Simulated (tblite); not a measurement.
## Run report: C2H9FOSi2, geometry relaxation (part 1 of 2)

- system: C2H9FOSi2, SMILES FCC[SiH2]O[SiH3]
- method: GFN2-xTB, R-SCC (tblite 0.8.0)

The run did not end well. The geometry: force field.

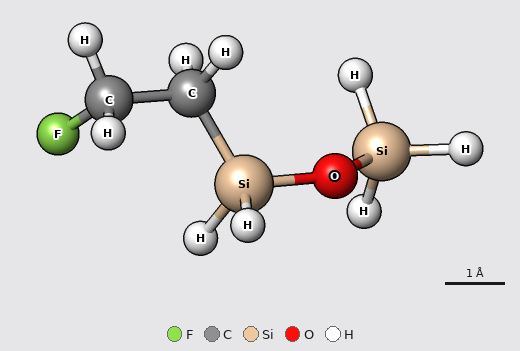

**Figure 1.** The starting structure (ball-and-stick view, seen at a tilt). Bond lengths as drawn: C–C 1.53 Å, C–F 1.35 Å, C–H 1.10 to 1.13 Å, C–Si 1.79 Å, H–Si 1.44 to 1.56 Å and O–Si 1.67 to 1.68 Å.

**Input file (xtb_job.py)**
```python
"""GFN2-xTB geometry optimisation with ASE"""
import json
import numpy as np
from ase.io import read
from tblite.ase import TBLite
from ase.units import Debye
from ase.optimize import MDMin

atoms = read("start.xyz")
start = atoms.get_positions()

atoms.calc = TBLite(method="GFN2-xTB", verbosity=0)
opt = MDMin(atoms, trajectory="opt.traj", logfile="-")
done = opt.run(fmax=0.02, steps=300)
print("converged:", done, "after", opt.nsteps, "steps")
print(f"E: {atoms.get_potential_energy():.6f} eV")
print(f"Dipole: {np.linalg.norm(atoms.get_dipole_moment()) / Debye:.4f} D")
for a, q in zip(atoms, atoms.get_charges()):
    print(f"{a.symbol}{a.index + 1} {q:+.4f}")
print("Final positions (angstrom):")
for a in atoms:
    print(f"{a.symbol:<2} {a.x:12.6f} {a.y:12.6f} {a.z:12.6f}")
print(f"largest displacement {np.linalg.norm(atoms.positions - start, axis=1).max():.4f} angstrom")
json.dump(dict(energy=atoms.get_potential_energy(), forces=atoms.get_forces().tolist(), dipole=atoms.get_dipole_moment().tolist(), charges=atoms.get_charges().tolist(),
               symbols=atoms.get_chemical_symbols(), start=start.tolist(), final=atoms.positions.tolist(), success=bool(done)), open("results.json", "w"))
```

**File start.xyz**
```
15

F      0.635600    -2.727000     1.252700
C      1.562400    -1.848200     0.803900
C      0.944400    -0.464200     0.562200
Si    -0.126300    -0.347900    -0.870500
O     -0.736300     1.176500    -1.164100
Si    -1.776400     2.299700    -0.477900
H      2.034600    -2.273800    -0.095600
H      2.372500    -1.792300     1.576800
H      0.452700    -0.131600     1.524000
H      1.797000     0.245500     0.431900
H     -1.384700    -1.236700    -0.632900
H      0.524200    -0.817500    -2.068300
H     -1.419400     2.568600     0.911000
H     -3.185000     1.762400    -0.484200
H     -1.717200     3.535800    -1.239800
```

Command:
```bash
python xtb_job.py
```

**The program's output**
```
Step     Time          Energy          fmax
MDMin:    0 19:44:59     -577.465210        4.110071
MDMin:    1 19:44:59     -577.769320        1.383078
MDMin:    2 19:44:59     -577.820769        0.452073
MDMin:    3 19:44:59     -577.843485        0.593273
MDMin:    4 19:44:59     -577.844340        0.982849
MDMin:    5 19:44:59     -577.863943        0.480437
MDMin:    6 19:44:59     -577.873780        0.258633
MDMin:    7 19:44:59     -577.879931        0.349516
MDMin:    8 19:44:59     -577.882081        0.616338
MDMin:    9 19:44:59     -577.886926        0.636896
MDMin:   10 19:44:59     -577.894686        0.294524
MDMin:   11 19:44:59     -577.898452        0.208047
MDMin:   12 19:44:59     -577.901734        0.347560
MDMin:   13 19:44:59     -577.901932        0.615648
MDMin:   14 19:44:59     -577.905773        0.493935
MDMin:   15 19:44:59     -577.910423        0.233549
MDMin:   16 19:44:59     -577.912587        0.168464
MDMin:   17 19:44:59     -577.914457        0.301758
MDMin:   18 19:44:59     -577.914598        0.465985
MDMin:   19 19:44:59     -577.917399        0.362566
MDMin:   20 19:44:59     -577.919912        0.168886
MDMin:   21 19:44:59     -577.921284        0.153147
MDMin:   22 19:44:59     -577.922270        0.260543
MDMin:   23 19:44:59     -577.922760        0.355805
MDMin:   24 19:44:59     -577.924533        0.250737
MDMin:   25 19:44:59     -577.926040        0.121416
MDMin:   26 19:44:59     -577.926952        0.140521
MDMin:   27 19:44:59     -577.927428        0.257217
MDMin:   28 19:44:59     -577.927974        0.281027
MDMin:   29 19:44:59     -577.929448        0.160601
MDMin:   30 19:44:59     -577.930280        0.097694
MDMin:   31 19:44:59     -577.930979        0.139360
MDMin:   32 19:44:59     -577.931060        0.250289
MDMin:   33 19:44:59     -577.931756        0.235033
MDMin:   34 19:44:59     -577.932883        0.111085
MDMin:   35 19:44:59     -577.933446        0.081795
MDMin:   36 19:44:59     -577.933958        0.119740
MDMin:   37 19:44:59     -577.933976        0.214499
MDMin:   38 19:44:59     -577.934548        0.187040
MDMin:   39 19:44:59     -577.935419        0.089403
MDMin:   40 19:44:59     -577.935849        0.068283
MDMin:   41 19:44:59     -577.936234        0.104012
MDMin:   42 19:44:59     -577.936244        0.181980
MDMin:   43 19:44:59     -577.936714        0.167035
MDMin:   44 19:44:59     -577.937386        0.099108
MDMin:   45 19:44:59     -577.937736        0.070263
MDMin:   46 19:44:59     -577.938030        0.119795
MDMin:   47 19:44:59     -577.938050        0.193817
MDMin:   48 19:44:59     -577.938409        0.186320
MDMin:   49 19:44:59     -577.938972        0.104732
MDMin:   50 19:44:59     -577.939268        0.076137
MDMin:   51 19:44:59     -577.939509        0.122975
MDMin:   52 19:44:59     -577.939520        0.204778
MDMin:   53 19:44:59     -577.939808        0.195229
MDMin:   54 19:44:59     -577.940299        0.112989
MDMin:   55 19:44:59     -577.940564        0.073537
MDMin:   56 19:44:59     -577.940775        0.120406
MDMin:   57 19:44:59     -577.940779        0.202493
MDMin:   58 19:44:59     -577.940992        0.202696
MDMin:   59 19:44:59     -577.941449        0.116154
MDMin:   60 19:44:59     -577.941694        0.071592
MDMin:   61 19:44:59     -577.941884        0.112445
MDMin:   62 19:44:59     -577.941888        0.194251
MDMin:   63 19:44:59     -577.942052        0.201159
MDMin:   64 19:44:59     -577.942473        0.116170
MDMin:   65 19:44:59     -577.942700        0.071646
MDMin:   66 19:44:59     -577.942866        0.107232
MDMin:   67 19:44:59     -577.942883        0.182426
MDMin:   68 19:44:59     -577.943019        0.191135
MDMin:   69 19:44:59     -577.943389        0.116388
MDMin:   70 19:44:59     -577.943601        0.070851
MDMin:   71 19:44:59     -577.943751        0.103037
MDMin:   72 19:44:59     -577.943777        0.169606
MDMin:   73 19:44:59     -577.943895        0.182633
MDMin:   74 19:44:59     -577.944217        0.115290
MDMin:   75 19:44:59     -577.944420        0.071904
MDMin:   76 19:44:59     -577.944556        0.096661
MDMin:   77 19:44:59     -577.944591        0.160000
MDMin:   78 19:44:59     -577.944690        0.173141
MDMin:   79 19:45:00     -577.944976        0.117126
MDMin:   80 19:45:00     -577.945170        0.070687
MDMin:   81 19:45:00     -577.945297        0.093474
MDMin:   82 19:45:00     -577.945339        0.147890
MDMin:   83 19:45:00     -577.945424        0.167279
MDMin:   84 19:45:00     -577.945675        0.115966
MDMin:   85 19:45:00     -577.945863        0.072732
MDMin:   86 19:45:00     -577.945981        0.086790
MDMin:   87 19:45:00     -577.946030        0.140379
MDMin:   88 19:45:00     -577.946100        0.158939
MDMin:   89 19:45:00     -577.946323        0.119024
MDMin:   90 19:45:00     -577.946506        0.071353
MDMin:   91 19:45:00     -577.946618        0.084267
MDMin:   92 19:45:00     -577.946672        0.128919
MDMin:   93 19:45:00     -577.946731        0.155073
MDMin:   94 19:45:00     -577.946927        0.118098
MDMin:   95 19:45:00     -577.947105        0.074209
MDMin:   96 19:45:00     -577.947214        0.077276
MDMin:   97 19:45:00     -577.947272        0.122530
MDMin:   98 19:45:00     -577.947319        0.147461
MDMin:   99 19:45:00     -577.947492        0.122179
MDMin:  100 19:45:00     -577.947667        0.072871
MDMin:  101 19:45:00     -577.947773        0.075005
MDMin:  102 19:45:00     -577.947835        0.111444
MDMin:  103 19:45:00     -577.947872        0.145065
MDMin:  104 19:45:00     -577.948021        0.121762
MDMin:  105 19:45:00     -577.948195        0.076884
MDMin:  106 19:45:00     -577.948298        0.067795
MDMin:  107 19:45:00     -577.948364        0.105376
MDMin:  108 19:45:00     -577.948393        0.137820
MDMin:  109 19:45:00     -577.948519        0.126962
MDMin:  110 19:45:00     -577.948691        0.077363
MDMin:  111 19:45:00     -577.948795        0.065890
MDMin:  112 19:45:00     -577.948864        0.093514
MDMin:  113 19:45:00     -577.948887        0.135224
MDMin:  114 19:45:00     -577.948988        0.127352
MDMin:  115 19:45:00     -577.949157        0.084514
MDMin:  116 19:45:00     -577.949264        0.059185
MDMin:  117 19:45:00     -577.949337        0.086761
MDMin:  118 19:45:00     -577.949356        0.126651
MDMin:  119 19:45:00     -577.949433        0.133190
MDMin:  120 19:45:00     -577.949597        0.087378
MDMin:  121 19:45:00     -577.949710        0.058425
MDMin:  122 19:45:00     -577.949784        0.075215
MDMin:  123 19:45:00     -577.949803        0.122934
MDMin:  124 19:45:00     -577.949856        0.132734
MDMin:  125 19:45:00     -577.950014        0.096071
MDMin:  126 19:45:00     -577.950130        0.058222
MDMin:  127 19:45:00     -577.950203        0.072030
MDMin:  128 19:45:00     -577.950234        0.108570
MDMin:  129 19:45:00     -577.950273        0.129831
MDMin:  130 19:45:00     -577.950406        0.098046
MDMin:  131 19:45:00     -577.950525        0.063406
MDMin:  132 19:45:00     -577.950598        0.064090
MDMin:  133 19:45:00     -577.950637        0.101043
MDMin:  134 19:45:00     -577.950666        0.122042
MDMin:  135 19:45:00     -577.950776        0.105097
MDMin:  136 19:45:00     -577.950898        0.063174
MDMin:  137 19:45:00     -577.950971        0.061714
MDMin:  138 19:45:00     -577.951016        0.089049
MDMin:  139 19:45:00     -577.951037        0.120692
MDMin:  140 19:45:00     -577.951127        0.106504
MDMin:  141 19:45:00     -577.951250        0.070129
MDMin:  142 19:45:00     -577.951325        0.054718
MDMin:  143 19:45:00     -577.951375        0.082145
MDMin:  144 19:45:00     -577.951391        0.112696
MDMin:  145 19:45:00     -577.951460        0.113215
MDMin:  146 19:45:00     -577.951582        0.073279
MDMin:  147 19:45:00     -577.951662        0.053952
MDMin:  148 19:45:00     -577.951716        0.070187
MDMin:  149 19:45:00     -577.951731        0.109217
MDMin:  150 19:45:00     -577.951779        0.113570
MDMin:  151 19:45:00     -577.951896        0.082611
MDMin:  152 19:45:00     -577.951983        0.050501
MDMin:  153 19:45:00     -577.952037        0.065173
MDMin:  154 19:45:00     -577.952057        0.098300
MDMin:  155 19:45:00     -577.952089        0.116095
MDMin:  156 19:45:00     -577.952194        0.086185
MDMin:  157 19:45:00     -577.952285        0.056483
MDMin:  158 19:45:00     -577.952341        0.057132
MDMin:  159 19:45:00     -577.952370        0.089798
MDMin:  160 19:45:00     -577.952392        0.108063
MDMin:  161 19:45:00     -577.952477        0.093948
MDMin:  162 19:45:00     -577.952571        0.056842
MDMin:  163 19:45:00     -577.952628        0.054675
MDMin:  164 19:45:00     -577.952664        0.077938
MDMin:  165 19:45:00     -577.952679        0.106864
MDMin:  166 19:45:00     -577.952745        0.096037
MDMin:  167 19:45:00     -577.952842        0.064493
MDMin:  168 19:45:00     -577.952902        0.048237
MDMin:  169 19:45:00     -577.952942        0.071028
MDMin:  170 19:45:00     -577.952954        0.098908
MDMin:  171 19:45:00     -577.953002        0.102694
MDMin:  172 19:45:00     -577.953097        0.068545
MDMin:  173 19:45:00     -577.953164        0.048214
MDMin:  174 19:45:00     -577.953206        0.059847
MDMin:  175 19:45:00     -577.953220        0.094874
MDMin:  176 19:45:00     -577.953251        0.102554
MDMin:  177 19:45:00     -577.953340        0.078070
MDMin:  178 19:45:00     -577.953412        0.047782
MDMin:  179 19:45:00     -577.953456        0.056102
MDMin:  180 19:45:00     -577.953477        0.082319
MDMin:  181 19:45:00     -577.953497        0.101813
MDMin:  182 19:45:00     -577.953570        0.081410
MDMin:  183 19:45:00     -577.953646        0.053461
MDMin:  184 19:45:00     -577.953692        0.048740
MDMin:  185 19:45:00     -577.953719        0.075345
MDMin:  186 19:45:00     -577.953732        0.095363
MDMin:  187 19:45:00     -577.953790        0.088851
MDMin:  188 19:45:00     -577.953868        0.055735
MDMin:  189 19:45:00     -577.953917        0.047075
MDMin:  190 19:45:00     -577.953949        0.063705
MDMin:  191 19:45:00     -577.953959        0.092948
MDMin:  192 19:45:00     -577.954000        0.090682
MDMin:  193 19:45:00     -577.954078        0.064647
MDMin:  194 19:45:00     -577.954132        0.042438
MDMin:  195 19:45:00     -577.954167        0.057698
MDMin:  196 19:45:00     -577.954178        0.084384
MDMin:  197 19:45:00     -577.954204        0.095756
MDMin:  198 19:45:00     -577.954277        0.069266
MDMin:  199 19:45:00     -577.954337        0.046245
MDMin:  200 19:45:00     -577.954373        0.049199
MDMin:  201 19:45:00     -577.954391        0.077574
MDMin:  202 19:45:00     -577.954407        0.091017
MDMin:  203 19:45:00     -577.954467        0.077542
MDMin:  204 19:45:00     -577.954531        0.047431
MDMin:  205 19:45:01     -577.954569        0.046636
MDMin:  206 19:45:01     -577.954592        0.065965
MDMin:  207 19:45:01     -577.954603        0.089447
MDMin:  208 19:45:01     -577.954649        0.080282
MDMin:  209 19:45:01     -577.954714        0.054762
MDMin:  210 19:45:01     -577.954756        0.040942
MDMin:  211 19:45:01     -577.954784        0.059565
MDMin:  212 19:45:01     -577.954792        0.082468
MDMin:  213 19:45:01     -577.954823        0.086639
MDMin:  214 19:45:01     -577.954888        0.059104
MDMin:  215 19:45:01     -577.954936        0.041235
MDMin:  216 19:45:01     -577.954965        0.049475
MDMin:  217 19:45:01     -577.954975        0.078348
MDMin:  218 19:45:01     -577.954994        0.086484
MDMin:  219 19:45:01     -577.955054        0.068275
MDMin:  220 19:45:01     -577.955106        0.042055
MDMin:  221 19:45:01     -577.955137        0.046198
MDMin:  222 19:45:01     -577.955154        0.066415
MDMin:  223 19:45:01     -577.955166        0.085030
MDMin:  224 19:45:01     -577.955212        0.071719
MDMin:  225 19:45:01     -577.955267        0.047845
MDMin:  226 19:45:01     -577.955301        0.039832
MDMin:  227 19:45:01     -577.955322        0.060125
MDMin:  228 19:45:01     -577.955330        0.079434
MDMin:  229 19:45:01     -577.955364        0.078739
MDMin:  230 19:45:01     -577.955420        0.051615
MDMin:  231 19:45:01     -577.955458        0.039124
MDMin:  232 19:45:01     -577.955483        0.049826
MDMin:  233 19:45:01     -577.955490        0.076276
MDMin:  234 19:45:01     -577.955511        0.079916
MDMin:  235 19:45:01     -577.955565        0.060577
MDMin:  236 19:45:01     -577.955609        0.037652
MDMin:  237 19:45:01     -577.955635        0.045503
MDMin:  238 19:45:01     -577.955646        0.066462
MDMin:  239 19:45:01     -577.955659        0.081260
MDMin:  240 19:45:01     -577.955704        0.064688
MDMin:  241 19:45:01     -577.955751        0.043085
MDMin:  242 19:45:01     -577.955779        0.038889
MDMin:  243 19:45:01     -577.955796        0.059602
MDMin:  244 19:45:01     -577.955803        0.075767
MDMin:  245 19:45:01     -577.955837        0.072001
MDMin:  246 19:45:01     -577.955886        0.046140
MDMin:  247 19:45:01     -577.955918        0.037510
MDMin:  248 19:45:01     -577.955938        0.049405
MDMin:  249 19:45:01     -577.955944        0.073331
MDMin:  250 19:45:01     -577.955966        0.073987
MDMin:  251 19:45:01     -577.956015        0.054728
MDMin:  252 19:45:01     -577.956051        0.034515
MDMin:  253 19:45:01     -577.956073        0.044251
MDMin:  254 19:45:01     -577.956082        0.065114
MDMin:  255 19:45:01     -577.956094        0.077432
MDMin:  256 19:45:01     -577.956137        0.059459
MDMin:  257 19:45:01     -577.956177        0.039837
MDMin:  258 19:45:01     -577.956202        0.037595
MDMin:  259 19:45:01     -577.956216        0.057856
MDMin:  260 19:45:01     -577.956223        0.071931
MDMin:  261 19:45:01     -577.956255        0.066854
```

The tblite run behind this (15 atoms in its input) lasted 3.3 s of wall time on one thread of Intel Xeon at 2.7 GHz. The host was shared, so the time is rough.
